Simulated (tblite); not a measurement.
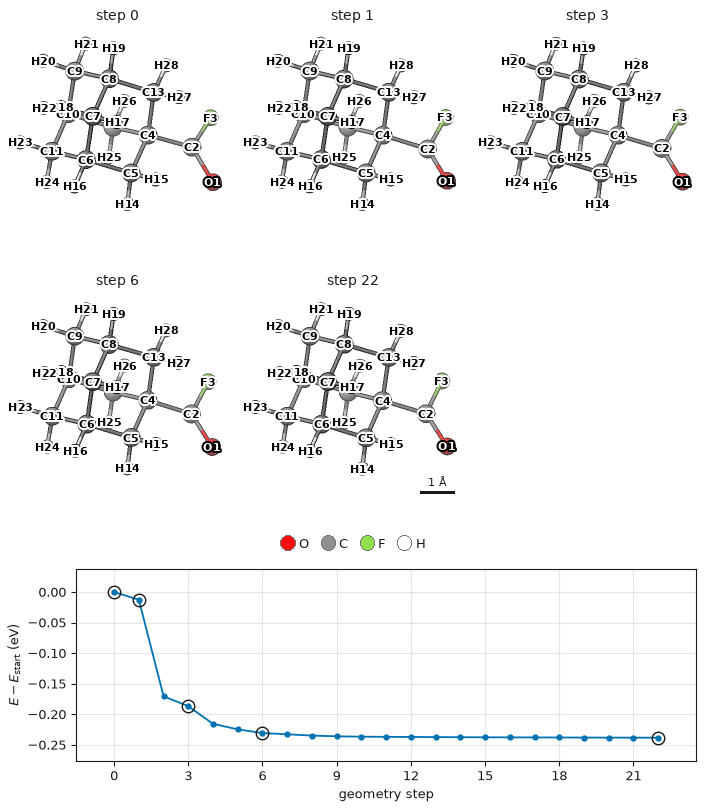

Frames of a relaxation of C₁₁H₁₅FO, marked on the history of the run. The picture is a ball-and-stick view, seen at a tilt.

All numbers below come from GFN2-xTB geometry optimisation, gas phase (tblite). 

**What happens along the run?**

The energy falls by 0.238 eV in 22 geometry steps. The F atom moves most after the best rigid fit: 0.13 Å. By element the largest moves are F 0.13 Å, C 0.07 Å, H 0.03 Å, O 0.03 Å. Near-neighbour distances that change, for instance: C–O 1.239 → 1.180 Å, C–F 1.333 → 1.372 Å, C–C 1.561 → 1.531 Å, C–C 1.511 → 1.497 Å. Among the angles between lasting bonds that change: F–C–C 118.1° → 111.3°, O–C–C 126.1° → 130.3°, O–C–F 115.8° → 118.4°. From step 0 to 1: a C atom moves most (0.06 Å), energy −0.013 eV. From step 1 to 3: the O atom moves most (0.03 Å), energy −0.174 eV. From step 3 to 6: the F atom moves most (0.07 Å), energy −0.044 eV. From step 6 to 22: the F atom moves most (0.04 Å), energy −0.008 eV.

Timing: the GFN2-xTB geometry optimisation behind this (28 atoms in its input) took 0.29 s of wall time on one thread of Arm Neoverse V1, with a peak memory of 0.18 GiB. The host was shared with other jobs, which can slow a run.
